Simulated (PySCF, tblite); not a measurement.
# C4H12NP: changes of charge, part 2 of 4

tblite 0.8.0 and PySCF 2.14.0. Atoms count from 0. Earlier steps stand in the parts before.

### 8 Relaxing the molecule with GFN2-xTB

This step treats C4H12NP+ (doublet), labelled `C[N][P+](C)(C)C` (the label fixes atoms and charge, not where charge and spin sit).

The job: settings as JSON, then the geometry in Å.

```
{"job": {"kind": "relax", "xc": "GFN2-xTB", "basis": "xTB"}, "charge": 1, "multiplicity": 2}
C      2.415100    -0.160400     0.501700
N      1.053800    -0.292400     0.984100
P     -0.215800    -0.058000     0.174400
C     -0.514000     1.657600    -0.501100
C     -1.655900    -0.387600     1.250400
C     -0.505600    -1.093300    -1.325900
H      2.666800     0.887900     0.193000
H      2.651900    -0.790100    -0.361800
H      3.134200    -0.438500     1.289600
H     -1.493100     1.742200    -0.980500
H      0.281800     1.887000    -1.200900
H     -0.463500     2.344400     0.359000
H     -1.599600     0.283800     2.127900
H     -2.598900    -0.231000     0.706200
H     -1.586600    -1.404900     1.592300
H      0.307300    -0.896600    -2.017600
H     -0.439000    -2.141500    -1.012300
H     -1.465000    -0.906900    -1.808100
```

Log:

```text
step      E/eV     max force
  0    -534.67015    5.499
  1    -534.96484    1.361
  2    -534.99231    0.727
  3    -535.01184    0.408
  4    -535.02233    0.368
  5    -535.03009    0.206
  6    -535.03288    0.192
  7    -535.03633    0.197
  8    -535.03916    0.174
  9    -535.04130    0.102
 10    -535.04272    0.083
 11    -535.04406    0.128
 12    -535.04570    0.179
 13    -535.04787    0.187
 14    -535.05049    0.136
 15    -535.05329    0.127
 16    -535.05605    0.137
 17    -535.05869    0.165
 18    -535.06086    0.112
 19    -535.06251    0.104
 20    -535.06407    0.118
 21    -535.06598    0.135
 22    -535.06820    0.130
 23    -535.07046    0.123
 24    -535.07306    0.121
 25    -535.07651    0.168
 26    -535.08062    0.217
 27    -535.08421    0.224
 28    -535.08632    0.151
 29    -535.08874    0.107
 30    -535.09079    0.096
 31    -535.09337    0.102
 32    -535.09579    0.085
 33    -535.09776    0.112
 34    -535.09940    0.092
 35    -535.10128    0.110
 36    -535.10337    0.115
 37    -535.10539    0.107
 38    -535.10742    0.137
 39    -535.11032    0.142
 40    -535.11522    0.202
 41    -535.12266    0.241
 42    -535.13012    0.195
 43    -535.13362    0.233
 44    -535.13408    0.261
 45    -535.13869    0.108
 46    -535.14152    0.121
 47    -535.14555    0.169
 48    -535.14762    0.133
 49    -535.14895    0.106
 50    -535.14980    0.076
 51    -535.15080    0.064
 52    -535.15177    0.094
 53    -535.15239    0.068
 54    -535.15284    0.052
 55    -535.15316    0.052
 56    -535.15354    0.051
 57    -535.15397    0.066
 58    -535.15436    0.053
 59    -535.15462    0.050
 60    -535.15485    0.046
 61    -535.15506    0.040
 62    -535.15526    0.041
 63    -535.15540    0.027
 64    -535.15553    0.039
 65    -535.15571    0.062
 66    -535.15601    0.080
 67    -535.15642    0.078
 68    -535.15681    0.052
 69    -535.15704    0.022
 70    -535.15715    0.021
 71    -535.15725    0.027
 72    -535.15739    0.031
 73    -535.15754    0.026
 74    -535.15767    0.020
 75    -535.15775    0.022
 76    -535.15781    0.023
 77    -535.15787    0.018
 78    -535.15793    0.017
 79    -535.15799    0.017
 80    -535.15802    0.018
 81    -535.15806    0.018
 82    -535.15813    0.020
 83    -535.15822    0.030
 84    -535.15834    0.032
 85    -535.15847    0.023
 86    -535.15859    0.025
 87    -535.15873    0.028
 88    -535.15891    0.029
 89    -535.15909    0.030
 90    -535.15923    0.024
 91    -535.15932    0.022
 92    -535.15941    0.023
 93    -535.15949    0.023
 94    -535.15954    0.015
 95    -535.15956    0.009
```

Relaxation path: (not every step is listed)

```
step  energy from step 0 (eV)  largest force (eV/Å)
   0                   0.0000                5.4994
   1                  -0.2947                1.3607
   2                  -0.3222                0.7271
   3                  -0.3417                0.4076
   4                  -0.3522                0.3677
   5                  -0.3599                0.2064
   6                  -0.3627                0.1923
   7                  -0.3662                0.1968
   8                  -0.3690                0.1743
  16                  -0.3859                0.1369
  24                  -0.4029                0.1209
  32                  -0.4256                0.0854
  40                  -0.4451                0.2018
  48                  -0.4775                0.1326
  56                  -0.4834                0.0512
  64                  -0.4854                0.0392
  72                  -0.4872                0.0307
  80                  -0.4879                0.0183
  88                  -0.4888                0.0294
  90                  -0.4891                0.0241
  91                  -0.4892                0.0218
  92                  -0.4893                0.0231
  93                  -0.4893                0.0233
  94                  -0.4894                0.0151
  95                  -0.4894                0.0092
```

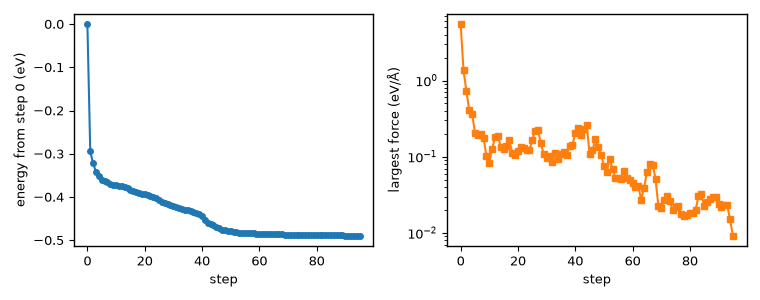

Energy and force, step by step.

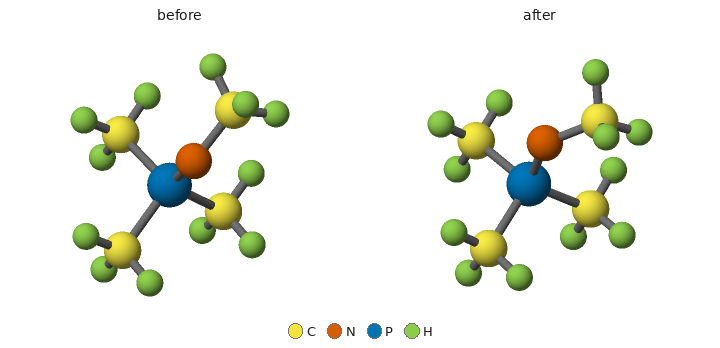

The geometry before (left) and after (right).

Close pairs (by a distance rule), those that changed most:

```
  bond  before (Å)  after (Å)  change (Å)
 N1–P2       1.524      1.616      +0.093
 C0–N1       1.450      1.392      -0.058
 P2–C3       1.868      1.818      -0.050
 P2–C5       1.846      1.822      -0.024
 C0–H6       1.121      1.102      -0.020
C4–H12       1.106      1.089      -0.018
C3–H11       1.102      1.089      -0.013
C4–H14       1.075      1.089      +0.013
```

The next job starts from the end point, and lists it.

### 9 Infrared spectrum with GFN2-xTB

The job: settings as JSON, then the geometry in Å.

```
{"job": {"kind": "ir", "xc": "GFN2-xTB", "basis": "xTB"}, "charge": 1, "multiplicity": 2}
C      2.352919    -0.331730     0.556652
N      1.119749     0.270978     0.789437
P     -0.289525     0.107495     0.014700
C     -0.738646     1.769304    -0.569146
C     -1.495607    -0.367138     1.287512
C     -0.361751    -1.066137    -1.376586
H      3.111318     0.462545     0.471226
H      2.414163    -1.012388    -0.295704
H      2.660402    -0.849633     1.479765
H     -1.766949     1.759782    -0.926198
H     -0.071342     2.069399    -1.374994
H     -0.636520     2.467413     0.259770
H     -1.384663     0.308093     2.134256
H     -2.501262    -0.291216     0.878117
H     -1.305337    -1.387662     1.614978
H      0.334502    -0.756646    -2.155814
H     -0.099329    -2.065319    -1.029528
H     -1.368424    -1.085364    -1.787912
```

Log:

```text
mode    cm-1     km/mol
  1      75.2     12.66
  2     127.4      0.58
  3     143.1      4.03
  4     144.9      6.45
  5     160.2      1.59
  6     167.2      0.06
  7     204.0      4.90
  8     219.5      0.34
  9     243.6      0.06
 10     278.4     39.55
 11     367.6     20.64
 12     644.5      0.45
 13     763.5      4.26
 14     765.6      6.92
 15     771.4      1.41
 16     779.7      4.41
 17     820.8     23.56
 18     834.9     35.16
 19     896.2     85.81
 20     897.1     78.96
 21     926.2    202.41
 22     956.1      0.21
 23    1089.5      6.32
 24    1248.7     82.69
 25    1295.2     13.22
 26    1301.6     19.13
 27    1313.9     33.70
 28    1318.8     36.85
 29    1332.7    100.29
 30    1377.7      5.83
 31    1388.6     14.52
 32    1393.6      6.39
 33    1396.2      4.45
 34    1406.5     10.40
 35    1407.0      6.11
 36    1424.2     54.61
 37    2822.5     15.60
 38    2882.0     40.60
 39    2958.8     11.58
 40    2997.7      2.25
 41    3001.3      3.52
 42    3004.1      7.65
 43    3004.9     11.86
 44    3014.2      0.30
 45    3015.6      2.71
 46    3016.4      0.10
 47    3017.3      1.86
 48    3024.4      3.85
ZPE 392.618  H(298)-E 421.860  G(298)-E 301.554 kJ/mol  S 403.51 J/(mol K)
```

The strongest bands and the atoms that carry them (share of the mass-weighted mode):

```
cm⁻¹  km/mol                                 atoms
 278    39.5                      N1 39 %, P2 19 %
 896    85.8  H15 19 %, H16 19 %, P2 13 %, C5 12 %
 897    79.0           H14 17 %, H10 16 %, P2 15 %
 926   202.4                               P2 25 %
1249    82.7                      N1 42 %, C0 31 %
1333   100.3    H6 35 %, H8 34 %, N1 16 %, H7 12 %
1424    54.6    H7 35 %, H6 24 %, H8 21 %, C0 11 %
2882    40.6                      H6 55 %, H8 40 %
```

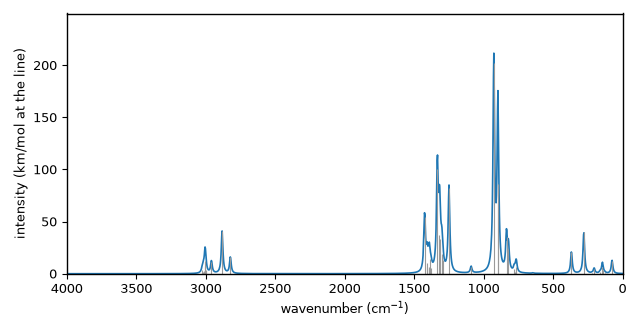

The infrared spectrum from these modes, unscaled. Lines are broadened to a width of 14 cm⁻¹ (Lorentzian).

### 10 Optimising the geometry at PBE0-D3(BJ)/def2-SVP

This step treats C₄H₁₂NP+ (doublet), labelled `C[N][P+](C)(C)C` (the label fixes atoms and charge, not where charge and spin sit).

The job, as its differences from that of step 9:

```diff
@@ -1,2 +1,2 @@
-{"job": {"kind": "ir", "xc": "GFN2-xTB", "basis": "xTB"}, "charge": 1, "multiplicity": 2}
+{"job": {"xc": "PBE0", "basis": "def2-SVP", "d3": "d3bj", "grid": 1, "kind": "geom"}, "charge": 1, "multiplicity": 2}
 C      2.352919    -0.331730     0.556652
```

Log:

```text
step   0  E = -554.84251041  max force = 0.038273
step   1  E = -554.84591587  max force = 0.004601
step   2  E = -554.84615256  max force = 0.000922
step   3  E = -554.84619112  max force = 0.000390
step   4  E = -554.84620256  max force = 0.000259
optimisation converged
```

Wall time 67 s (1 thread of Arm Neoverse V2, shared host); peak memory 0.69 GiB.

Relaxation path:

```
step  energy from step 0 (eV)  largest force component (eV/Å)
   0                   0.0000                          1.9681
   1                  -0.0927                          0.2366
   2                  -0.0991                          0.0474
   3                  -0.1002                          0.0201
   4                  -0.1005                          0.0133
```

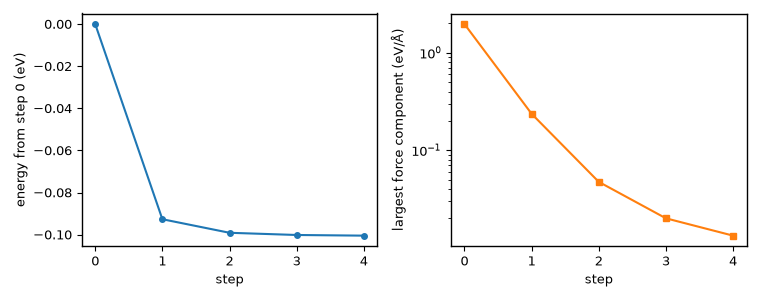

Energy and force, step by step.

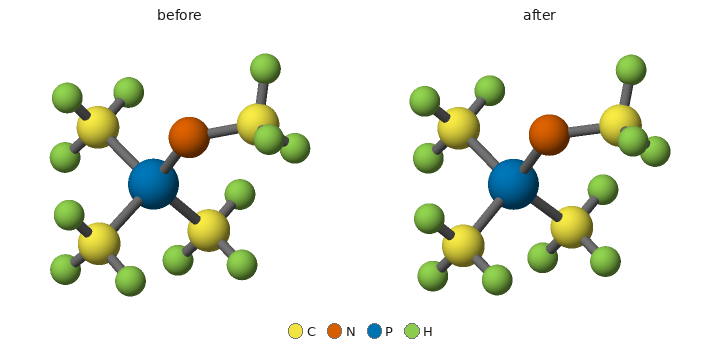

Before and after, at one scale.

Close pairs (by a distance rule), those that changed most:

```
  bond  before (Å)  after (Å)  change (Å)
 N1–P2       1.616      1.674      +0.057
 C0–N1       1.392      1.416      +0.024
 P2–C3       1.818      1.795      -0.023
 P2–C5       1.822      1.799      -0.022
 P2–C4       1.817      1.795      -0.022
C5–H17       1.088      1.101      +0.013
C4–H13       1.088      1.100      +0.012
 C3–H9       1.089      1.100      +0.012
```

The final coordinates are the input of the step that follows.

```
                         at the end point                value
rotational constants (GHz, main isotopes)  3.315, 2.101, 2.083
                                     ⟨S²⟩                0.754
```

### 11 Harmonic vibrations (C4H12NP+ (doublet), C[N][P+](C)(C)C): PBE0-D3(BJ)/def2-SVP

The job: settings as JSON, then the geometry in Å.

```
{"job": {"xc": "PBE0", "basis": "def2-SVP", "d3": "d3bj", "grid": 2, "kind": "hessian"}, "charge": 1, "multiplicity": 2}
C      2.333451    -0.335702     0.534513
N      1.123340     0.336249     0.834950
P     -0.330094     0.140771     0.027905
C     -0.773440     1.779466    -0.554072
C     -1.495690    -0.411848     1.275971
C     -0.306413    -1.018562    -1.347980
H      3.128260     0.424221     0.400662
H      2.328119    -1.023858    -0.326660
H      2.656865    -0.883720     1.442534
H     -1.783889     1.754815    -0.988937
H     -0.054472     2.110284    -1.317335
H     -0.747991     2.476065     0.295965
H     -1.468243     0.289466     2.122062
H     -2.507956    -0.441013     0.845585
H     -1.218127    -1.416398     1.626252
H      0.413939    -0.689315    -2.111238
H     -0.032052    -2.023371    -0.994543
H     -1.307497    -1.064564    -1.802988
```

Log:

```text
coarse grid: 14472 points
cycle   1  E = -554.7378689864  dE =  6.431e-01  |g| = 2.845e-01  |ddm| = 2.858e+00
cycle   2  E = -554.7447685415  dE = -6.900e-03  |g| = 2.666e-01  |ddm| = 6.122e-01
cycle   3  E = -554.7812956533  dE = -3.653e-02  |g| = 2.578e-02  |ddm| = 3.137e-01
cycle   4  E = -554.7817274763  dE = -4.318e-04  |g| = 1.124e-02  |ddm| = 4.260e-02
cycle   5  E = -554.7817970302  dE = -6.955e-05  |g| = 5.573e-03  |ddm| = 1.938e-02
cycle   6  E = -554.7818165139  dE = -1.948e-05  |g| = 1.973e-03  |ddm| = 8.060e-03
cycle   7  E = -554.7818187678  dE = -2.254e-06  |g| = 8.046e-04  |ddm| = 3.597e-03
final grid: 132216 points
cycle   8  E = -554.8461574051  dE = -2.630e-05  |g| = 6.199e-03  |ddm| = 1.926e-02
cycle   9  E = -554.8461558743  dE =  1.531e-06  |g| = 6.523e-03  |ddm| = 1.175e-02
cycle  10  E = -554.8461771200  dE = -2.125e-05  |g| = 3.631e-04  |ddm| = 6.217e-03
cycle  11  E = -554.8461771788  dE = -5.885e-08  |g| = 1.243e-04  |ddm| = 4.778e-04
cycle  12  E = -554.8461771875  dE = -8.649e-09  |g| = 2.868e-05  |ddm| = 1.758e-04
cycle  13  E = -554.8461771883  dE = -7.728e-10  |g| = 1.297e-05  |ddm| = 6.365e-05
cycle  14  E = -554.8461771885  dE = -2.044e-10  |g| = 5.062e-06  |ddm| = 3.474e-05
cycle  15  E = -554.8461771885  dE = -4.866e-11  |g| = 1.931e-06  |ddm| = 1.693e-05
converged SCF energy = -554.8461771885

mode    cm-1
  1      43.5
  2      71.0
  3     171.4
  4     178.7
  5     197.2
  6     202.0
  7     235.4
  8     238.8
  9     270.6
 10     302.7
 11     384.3
 12     634.1
 13     733.2
 14     765.9
 15     774.6
 16     785.8
 17     854.5
 18     858.7
 19     959.7
 20     966.6
 21     973.1
 22    1004.0
 23    1119.5
 24    1214.4
 25    1303.6
 26    1305.2
 27    1322.1
 28    1344.9
 29    1397.7
 30    1405.3
 31    1412.2
 32    1413.9
 33    1420.2
 34    1424.3
 35    1437.1
 36    1474.5
 37    2993.0
 38    3061.0
 39    3069.7
 40    3072.3
 41    3073.4
 42    3130.0
 43    3184.2
 44    3191.4
 45    3192.5
 46    3193.0
 47    3200.3
 48    3201.1
ZPE 407.702  H(298)-E 436.254  G(298)-E 317.727 kJ/mol  S 397.54 J/(mol K)
```

Run time: 19 min. Hardware: 1 thread of Arm Neoverse V2, shared host; peak memory 2.4 GiB.

Zero-point energy 407.70 kJ/mol (xTB gave 392.62).

### 12 Single point (C4H12NP): wB97X-D3(BJ)/ma-def2-TZVP

Geometry: PBE0-D3(BJ)/def2-SVP, that of another charge or spin state.

The job, as its differences from that of step 11:

```diff
@@ -1,2 +1,2 @@
-{"job": {"xc": "PBE0", "basis": "def2-SVP", "d3": "d3bj", "grid": 2, "kind": "hessian"}, "charge": 1, "multiplicity": 2}
+{"job": {"kind": "sp", "xc": "wB97X", "basis": "ma-def2-TZVP", "d3": "d3bj", "grid": 2}, "charge": 0, "multiplicity": 1}
 C      2.333451    -0.335702     0.534513
```

Log:

```text
coarse grid: 14472 points
cycle   1  E = -555.8794204482  dE =  7.397e-01  |g| = 6.282e-01  |ddm| = 2.898e+00
cycle   2  E = -555.8464832029  dE =  3.294e-02  |g| = 7.801e-01  |ddm| = 2.209e+00
cycle   3  E = -555.9789216934  dE = -1.324e-01  |g| = 5.630e-02  |ddm| = 1.523e+00
cycle   4  E = -555.9797649345  dE = -8.432e-04  |g| = 2.252e-02  |ddm| = 1.089e-01
cycle   5  E = -555.9798940266  dE = -1.291e-04  |g| = 4.292e-03  |ddm| = 4.209e-02
cycle   6  E = -555.9799014928  dE = -7.466e-06  |g| = 9.313e-04  |ddm| = 1.188e-02
final grid: 132216 points
cycle   7  E = -555.9640405690  dE = -5.298e-05  |g| = 3.469e-03  |ddm| = 5.430e-02
cycle   8  E = -555.9640424057  dE = -1.837e-06  |g| = 2.380e-03  |ddm| = 6.886e-03
cycle   9  E = -555.9640435438  dE = -1.138e-06  |g| = 3.755e-04  |ddm| = 2.261e-03
cycle  10  E = -555.9640435679  dE = -2.412e-08  |g| = 3.066e-04  |ddm| = 8.099e-04
cycle  11  E = -555.9640435892  dE = -2.127e-08  |g| = 2.986e-05  |ddm| = 4.143e-04
cycle  12  E = -555.9640435899  dE = -7.253e-10  |g| = 1.141e-05  |ddm| = 1.611e-04
converged SCF energy = -555.9640435899
```

Run time: 22 s. Hardware: 1 thread of Arm Neoverse V2, shared host; peak memory 1.3 GiB.

### 13 Single point (C₄H₁₂NP+ (doublet), C[N][P+](C)(C)C): wB97X-D3(BJ)/ma-def2-TZVP

Geometry: PBE0-D3(BJ)/def2-SVP.

The job, as its differences from that of step 12:

```diff
@@ -1,2 +1,2 @@
-{"job": {"kind": "sp", "xc": "wB97X", "basis": "ma-def2-TZVP", "d3": "d3bj", "grid": 2}, "charge": 0, "multiplicity": 1}
+{"job": {"kind": "sp", "xc": "wB97X", "basis": "ma-def2-TZVP", "d3": "d3bj", "grid": 2}, "charge": 1, "multiplicity": 2}
 C      2.333451    -0.335702     0.534513
```

Log:

```text
final grid: 132216 points
cycle   1  E = -555.6620495046  dE = -1.725e-02  |g| = 3.849e-01  |ddm| = 7.211e-01
cycle   2  E = -555.6615184652  dE =  5.310e-04  |g| = 3.801e-01  |ddm| = 4.973e-01
cycle   3  E = -555.7251170094  dE = -6.360e-02  |g| = 2.261e-02  |ddm| = 2.955e-01
cycle   4  E = -555.7255382940  dE = -4.213e-04  |g| = 1.050e-02  |ddm| = 3.110e-02
cycle   5  E = -555.7256798186  dE = -1.415e-04  |g| = 3.229e-03  |ddm| = 1.650e-02
cycle   6  E = -555.7257066948  dE = -2.688e-05  |g| = 9.588e-04  |ddm| = 8.957e-03
cycle   7  E = -555.7257080636  dE = -1.369e-06  |g| = 3.828e-04  |ddm| = 1.872e-03
cycle   8  E = -555.7257082530  dE = -1.894e-07  |g| = 1.161e-04  |ddm| = 8.263e-04
cycle   9  E = -555.7257082729  dE = -1.990e-08  |g| = 3.636e-05  |ddm| = 2.507e-04
cycle  10  E = -555.7257082757  dE = -2.817e-09  |g| = 1.370e-05  |ddm| = 1.124e-04
converged SCF energy = -555.7257082757
```

Run time: 46 s. Hardware: 1 thread of Arm Neoverse V2, shared host; peak memory 1.6 GiB.

### 14 Single point (C₄H₁₂NP): wB97X-D3(BJ)/ma-def2-TZVP in acetonitrile

Geometry: PBE0-D3(BJ)/def2-SVP.

The job: settings as JSON, then the geometry in Å.

```
{"job": {"kind": "sp", "xc": "wB97X", "basis": "ma-def2-TZVP", "d3": "d3bj", "grid": 2, "solvent": "acetonitrile"}, "charge": 0, "multiplicity": 1}
C      2.398843    -0.154266     0.506954
N      1.064498    -0.301100     1.007128
P     -0.233295    -0.050372     0.171255
C     -0.511524     1.642982    -0.480456
C     -1.652626    -0.383734     1.239048
C     -0.494615    -1.091557    -1.317160
H      2.666354     0.882073     0.204039
H      2.640420    -0.799150    -0.366832
H      3.125201    -0.431643     1.290878
H     -1.483741     1.744856    -0.985772
H      0.288706     1.891016    -1.194012
H     -0.455085     2.351102     0.359168
H     -1.588446     0.281480     2.111284
H     -2.606335    -0.229070     0.715094
H     -1.579152    -1.421825     1.591765
H      0.313649    -0.898486    -2.038624
H     -0.440184    -2.147654    -1.015290
H     -1.461451    -0.895512    -1.804623
```

Log:

```text
final grid: 132216 points
cycle   1  E = -556.0007748326  dE = -2.147e-03  |g| = 3.762e-02  |ddm| = 3.200e-01
cycle   2  E = -556.0009779951  dE = -2.032e-04  |g| = 3.695e-02  |ddm| = 1.305e-01
cycle   3  E = -556.0012686174  dE = -2.906e-04  |g| = 5.608e-03  |ddm| = 2.868e-02
cycle   4  E = -556.0012953590  dE = -2.674e-05  |g| = 1.786e-03  |ddm| = 3.426e-02
cycle   5  E = -556.0012980915  dE = -2.733e-06  |g| = 5.641e-04  |ddm| = 1.054e-02
cycle   6  E = -556.0012982554  dE = -1.639e-07  |g| = 1.694e-04  |ddm| = 1.532e-03
cycle   7  E = -556.0012982824  dE = -2.700e-08  |g| = 3.151e-05  |ddm| = 1.162e-03
cycle   8  E = -556.0012982834  dE = -1.018e-09  |g| = 1.053e-05  |ddm| = 2.200e-04
converged SCF energy = -556.0012982834
```

Wall time 22 s (1 thread of Arm Neoverse V2, shared host); peak memory 1.6 GiB.

### 15 Single point (C₄H₁₂NP+ (doublet), C[N][P+](C)(C)C): wB97X-D3(BJ)/ma-def2-TZVP in acetonitrile

Geometry: PBE0-D3(BJ)/def2-SVP.

The job: settings as JSON, then the geometry in Å.

```
{"job": {"kind": "sp", "xc": "wB97X", "basis": "ma-def2-TZVP", "d3": "d3bj", "grid": 2, "solvent": "acetonitrile"}, "charge": 1, "multiplicity": 2}
C      2.333451    -0.335702     0.534513
N      1.123340     0.336249     0.834950
P     -0.330094     0.140771     0.027905
C     -0.773440     1.779466    -0.554072
C     -1.495690    -0.411848     1.275971
C     -0.306413    -1.018562    -1.347980
H      3.128260     0.424221     0.400662
H      2.328119    -1.023858    -0.326660
H      2.656865    -0.883720     1.442534
H     -1.783889     1.754815    -0.988937
H     -0.054472     2.110284    -1.317335
H     -0.747991     2.476065     0.295965
H     -1.468243     0.289466     2.122062
H     -2.507956    -0.441013     0.845585
H     -1.218127    -1.416398     1.626252
H      0.413939    -0.689315    -2.111238
H     -0.032052    -2.023371    -0.994543
H     -1.307497    -1.064564    -1.802988
```

Log:

```text
final grid: 132216 points
cycle   1  E = -555.8119640818  dE = -1.107e-03  |g| = 1.550e-02  |ddm| = 1.645e-01
cycle   2  E = -555.8120833648  dE = -1.193e-04  |g| = 9.482e-03  |ddm| = 4.683e-02
cycle   3  E = -555.8121272235  dE = -4.386e-05  |g| = 2.050e-03  |ddm| = 1.011e-02
cycle   4  E = -555.8121311342  dE = -3.911e-06  |g| = 9.382e-04  |ddm| = 6.890e-03
cycle   5  E = -555.8121319162  dE = -7.819e-07  |g| = 2.545e-04  |ddm| = 2.765e-03
cycle   6  E = -555.8121319850  dE = -6.887e-08  |g| = 8.520e-05  |ddm| = 4.920e-04
cycle   7  E = -555.8121320022  dE = -1.720e-08  |g| = 3.706e-05  |ddm| = 2.963e-04
cycle   8  E = -555.8121320054  dE = -3.113e-09  |g| = 1.944e-05  |ddm| = 7.187e-05
converged SCF energy = -555.8121320054
```

It took 34 s on 1 thread of Arm Neoverse V2, shared host; peak memory 1.6 GiB.

(Part 2 of 4 ends here.)
